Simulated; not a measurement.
**Run report: Ra, atomic calculation**

System: atomic radium (Ra) in the configuration [Rn] 7s2.
Method: Dirac Kohn-Sham, PBE, spin-unpolarised, spherical densities, finite nucleus (the in-house radial solver).

## Input file
```
Z 88
configuration [Rn] 7s2
relativity Dirac
functional pbe,pbe
spin unpolarised
j_filling energy
nucleus finite rms 5.7211 fm
c 137.035999084
```

Energies in input and log are in hartree, lengths in bohr (the nuclear radius in fm).

## The program's output
```
1s1/2   1   2.0000       -3818.25524091
2s1/2   1   2.0000        -701.04435524
2p1/2   1   2.0000        -675.50895066
2p3/2   1   4.0000        -562.50653476
3s1/2   1   2.0000        -173.86285790
3p1/2   1   2.0000        -162.15608610
3p3/2   1   4.0000        -136.43448838
3d3/2   1   4.0000        -117.40254368
3d5/2   1   6.0000        -112.06777941
4s1/2   1   2.0000         -42.64070169
4p1/2   1   2.0000         -37.41918704
4p3/2   1   4.0000         -30.87153939
4d3/2   1   4.0000         -22.41749005
4d5/2   1   6.0000         -21.20098997
4f5/2   1   6.0000         -10.13612947
4f7/2   1   8.0000          -9.83367892
5s1/2   1   2.0000          -8.85756498
5p1/2   1   2.0000          -6.91342417
5p3/2   1   4.0000          -5.47796063
5d3/2   1   4.0000          -2.64982372
5d5/2   1   6.0000          -2.44599760
6s1/2   1   2.0000          -1.27495206
6p1/2   1   2.0000          -0.76148109
6p3/2   1   4.0000          -0.55494261
7s1/2   1   2.0000          -0.12050214
Etot -25038.722001866437
Ekin 29959.807658330545
Encl -64007.50964883278
Eh 9450.503715273218
Exc -441.52372663741835
err 9.81500482505467e-10
it 15
```

## Orbitals

```csv
orbital,occupation,energy (eV),⟨r⟩ (bohr),outer maximum (bohr)
1s,2,−103900.0,0.01457,0.00878
2s,2,−19076.4,0.06046,0.0519
2p1/2,2,−18381.5,0.04921,0.0374
2p3/2,4,−15306.6,0.05890,0.0459
3s,2,−4731.0,0.1572,0.146
3p1/2,2,−4412.5,0.1480,0.136
3p3/2,4,−3712.6,0.1655,0.152
3d3/2,4,−3194.7,0.1431,0.118
3d5/2,6,−3049.5,0.1484,0.122
4s,2,−1160.3,0.3438,0.327
4p1/2,2,−1018.2,0.3430,0.323
4p3/2,4,−840.057,0.3786,0.356
4d3/2,4,−610.011,0.3779,0.345
4d5/2,6,−576.908,0.3888,0.355
4f5/2,6,−275.818,0.3850,0.306
4f7/2,8,−267.588,0.3907,0.310
5s,2,−241.027,0.7327,0.690
5p1/2,2,−188.124,0.7682,0.714
5p3/2,4,−149.063,0.8494,0.787
5d3/2,4,−72.105,0.9792,0.868
5d5/2,6,−66.559,1.010,0.893
6s,2,−34.693,1.679,1.52
6p1/2,2,−20.721,1.916,1.69
6p3/2,4,−15.101,2.176,1.90
7s,2,−3.279,4.747,4.10
```

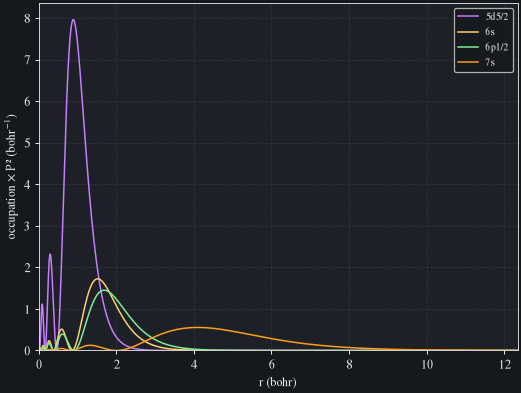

**Figure 1.** The radial probability densities P² (large components) of 6p1/2, 5d5/2, 7s and 6s, each times its occupation. 5d5/2: outer maximum at 0.893 bohr, ⟨r⟩ = 1.01 bohr, 2 nodes, eigenvalue −66.6 eV; 6s: outer maximum at 1.52 bohr, ⟨r⟩ = 1.68 bohr, 5 nodes, eigenvalue −34.7 eV; 6p1/2: outer maximum at 1.69 bohr, ⟨r⟩ = 1.92 bohr, 4 nodes, eigenvalue −20.7 eV; 7s: outer maximum at 4.10 bohr, ⟨r⟩ = 4.75 bohr, 6 nodes, eigenvalue −3.28 eV. The innermost lobes are too small to be seen at this scale.

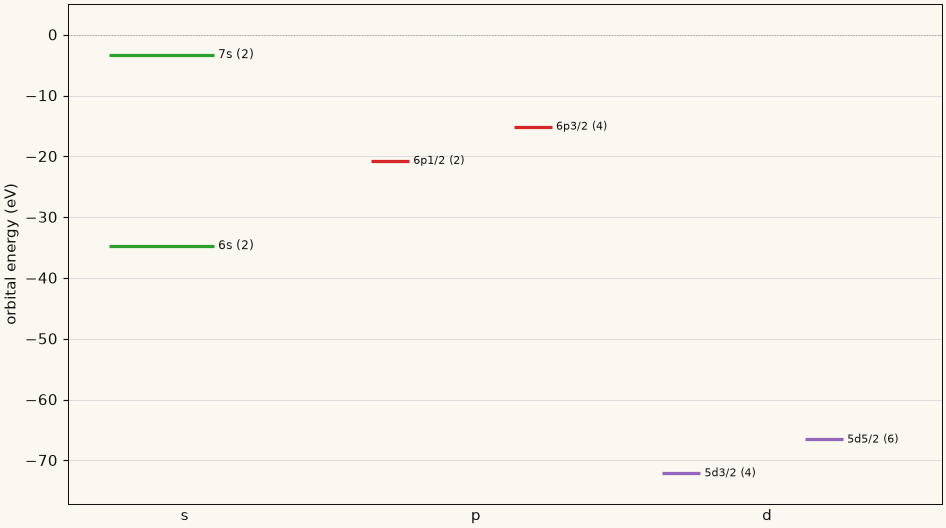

**Figure 2.** The outer levels are drawn by angular momentum (occupations in brackets, the lower j at the left of each column). The highest occupied level is 7s at −3.28 eV. From the top down the occupied levels run 7s (−3.28 eV), 6p3/2 (−15.1 eV), 6p1/2 (−20.7 eV), 6s (−34.7 eV), 5d5/2 (−66.6 eV), 5d3/2 (−72.1 eV). Spin-orbit splittings: 6p 5.62 eV, 5d 5.55 eV.

## Summary

- outcome: converged
- total energy: −25038.7220 hartree
- kinetic energy: 29959.8077 hartree
- electron–nucleus energy: −64007.5096 hartree
- Hartree energy: 9450.5037 hartree
- exchange–correlation energy: −441.523727 hartree
- radius at density 0.001 e/bohr³: 5.52 bohr
- SCF iterations: 15
- hardware: 1 CPU thread, shared host

The run behind this needed 0.2 s on one thread (processor not recorded).
